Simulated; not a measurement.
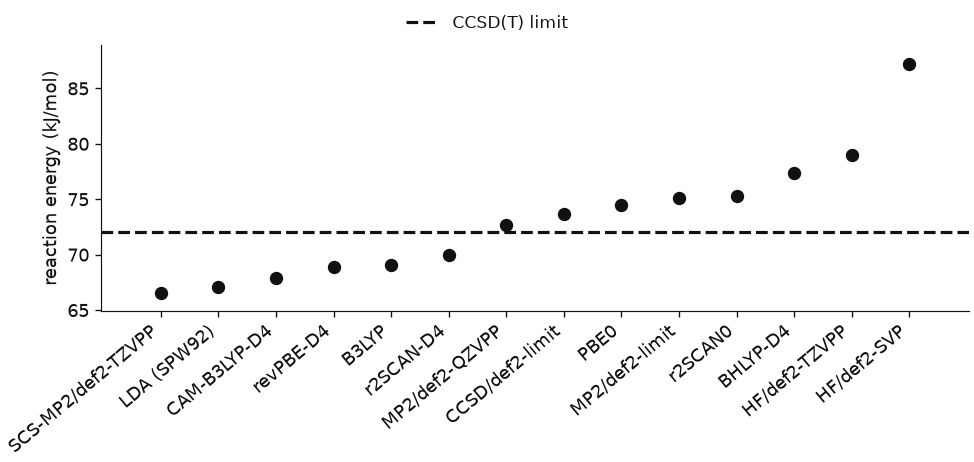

Electronic reaction energy of SnH₃SeCl ([Cl][SnH2][SeH]) + H₂O (O) → SnH₄SeO ([OH][SnH2][SeH]) + HCl (Cl) (SMILES in brackets) at several levels (functionals in def2-TZVPP unless a basis is named), isolated molecules at PBE0-D4 triple-zeta geometries, minima by their frequencies, no zero-point or thermal terms. The line is frozen-core CCSD(T) at the basis limit (MP2 extrapolated from triple and quadruple zeta, plus CCSD(T) less MP2 in a smaller set). No dispersion term is added to B3LYP, PBE0 and r2SCAN0. The distance of SCS-MP2/def2-TZVPP, MP2/def2-QZVPP and HF/def2-SVP to the limit includes basis error. Core potentials past Kr. The limit lies 5.7 kJ/mol from CCSD(T)/def2-TZVPP, so the line itself is uncertain by a part of that.

Which level comes closest to the line (CCSD(T) limit), and which misses most?

Closest MP2/def2-QZVPP (72.7 kJ/mol), against 72.0 kJ/mol; farthest HF/def2-SVP (87.2 kJ/mol).

What range do the values span, the line included?

From 66.6 kJ/mol (SCS-MP2/def2-TZVPP) to 87.2 kJ/mol (HF/def2-SVP).

Note: no scalar relativity up to krypton; outer-core shells are correlated without core-valence functions, which makes the correlated values less sure; spin-orbit coupling is left out, and with Sn it can shift these values.
